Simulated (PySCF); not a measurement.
C$_{4}$H$_{6}$F$_{2}$Si (SMILES C=C[Si](F)(F)C=C)

Input

```
{"job": {"kind": "uv", "xc": "CAM-B3LYP", "basis": "def2-SVPD", "ip": true, "nstates": 10}, "charge": 0, "multiplicity": 1}
Si    -0.467404     0.423818    -0.472489
C     -0.724777     0.667028     1.338627
C     -1.442037    -0.189848     2.075675
H     -0.265782     1.532126     1.834665
H     -1.921077    -1.067605     1.628504
H     -1.585295    -0.052222     3.153102
C      1.288013     0.261903    -1.017731
C      1.731459    -0.828921    -1.654315
H      1.995130     1.074758    -0.807695
H      1.064265    -1.666024    -1.886411
H      2.774361    -0.933052    -1.973556
F     -1.160177     1.647193    -1.278005
F     -1.256060    -0.921254    -0.918180
```

Launched as:

```sh
OMP_NUM_THREADS=1 python probes_run.py task.json out
```

Geometry: PBE0-D3(BJ)/def2-SVP.

Level of theory: CAM-B3LYP/def2-SVPD, SCF density, gas phase in PySCF.

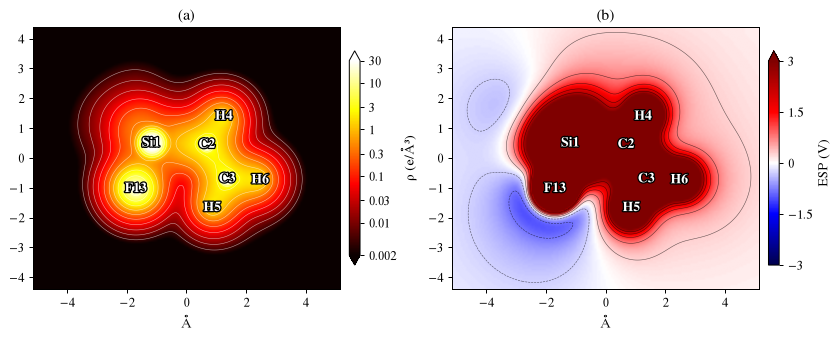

Figure 1. (a) total electron density; (b) electrostatic potential on the plane of atoms C2, C3 and H5.

> Interpret the plot.

Atoms in the plane: Si, C, H and F.
C–C (1.34 Å): ρ at the midpoint is about 2.3 e/Å³.
Si–F (1.62 Å): ρ at the midpoint is about 1 e/Å³.
C–Si (1.85 Å): the density is about 1 e/Å³ at the midpoint.
C–H (1.10 Å): the density is about 1.9 e/Å³ at the midpoint.
In this plane, outside the dense part of the molecule, the potential is most negative (−1.0 V) near F13.

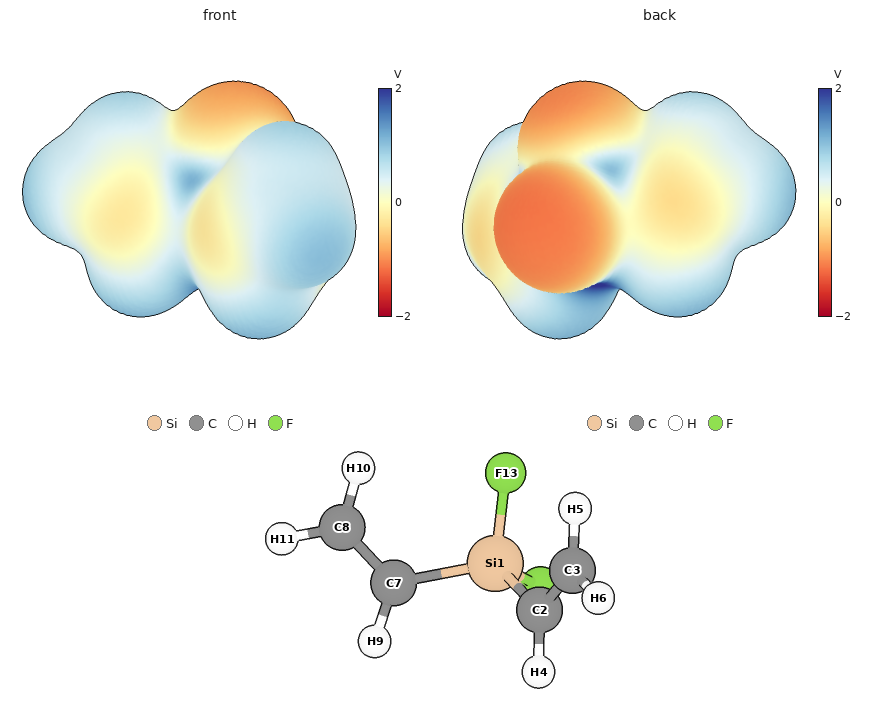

Figure 2. The electrostatic potential painted on the density surface at 0.002 e/bohr³, seen from the front and from behind; red is negative and blue positive. The bare structure is drawn below in the same view.

> Which sites attract a positive test charge, and which a negative one?

A positive charge is drawn to the negative regions and a negative charge to the positive ones. The most negative region (about −1.1 V) lies over F12, the most positive (about +1.9 V) over Si1.

> What dipole moment does the calculation give?

Its dipole moment is 2.60 D.

Timing: the TDDFT CAM-B3LYP/def2-SVPD run behind this (13 atoms in its input) took 3.2 min on one thread of Arm Neoverse V1, with a peak memory of 1.2 GiB. The host was shared with other jobs, which can slow a run.
